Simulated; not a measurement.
# Os/BeO/Pt, plane by plane

A film of BeO between Os and Pt, with empty space beyond the electrodes. The atoms were relaxed with PBE.

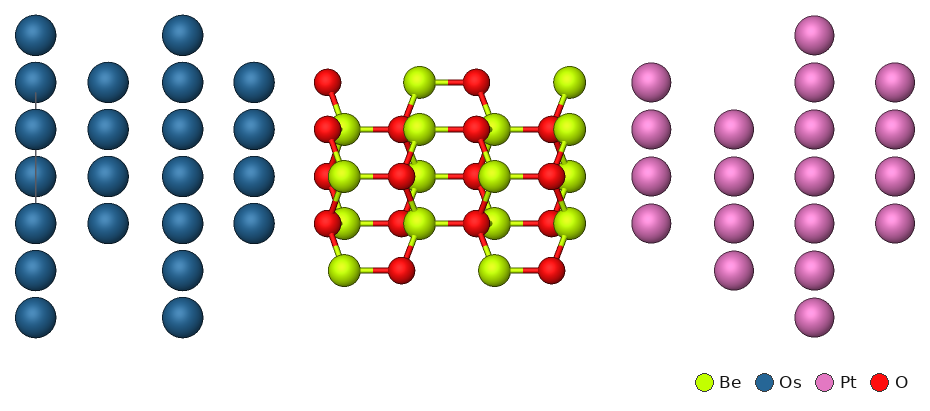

BeO has the wurtzite structure here. Left to right the picture shows four planes of Os, eight planes that each hold Be or O, and four planes of Pt. From its first to its last plane the BeO film measures 7.07 Å. Next to it the electrodes' nearest planes stand 2.15 Å away on the left and 2.39 Å on the right. To share one net in the plane, the materials are stretched (+) or compressed (−) along the interface: BeO by +1.5 % and Pt by −2.0 %.

| plane | atoms | distance to the next (Å) |
| --- | --- | --- |
| 1 | 1 Os | 2.12 |
| 2 | 1 Os | 2.18 |
| 3 | 1 Os | 2.09 |
| 4 | 1 Os | 2.15 |
| 5 | 1 O | 0.49 |
| 6 | 1 Be | 1.67 |
| 7 | 1 O | 0.53 |
| 8 | 1 Be | 1.66 |
| 9 | 1 O | 0.53 |
| 10 | 1 Be | 1.67 |
| 11 | 1 O | 0.53 |
| 12 | 1 Be | 2.39 |
| 13 | 1 Pt | 2.42 |
| 14 | 1 Pt | 2.35 |
| 15 | 1 Pt | 2.36 |
| 16 | 1 Pt |  |

Measured cost: 65 s on 4 threads of Arm Neoverse V1, shared host (relaxation of atoms, PBE, BeOsPtO, 16 atoms, k-mesh 12×12×1, cutoff 420 eV).
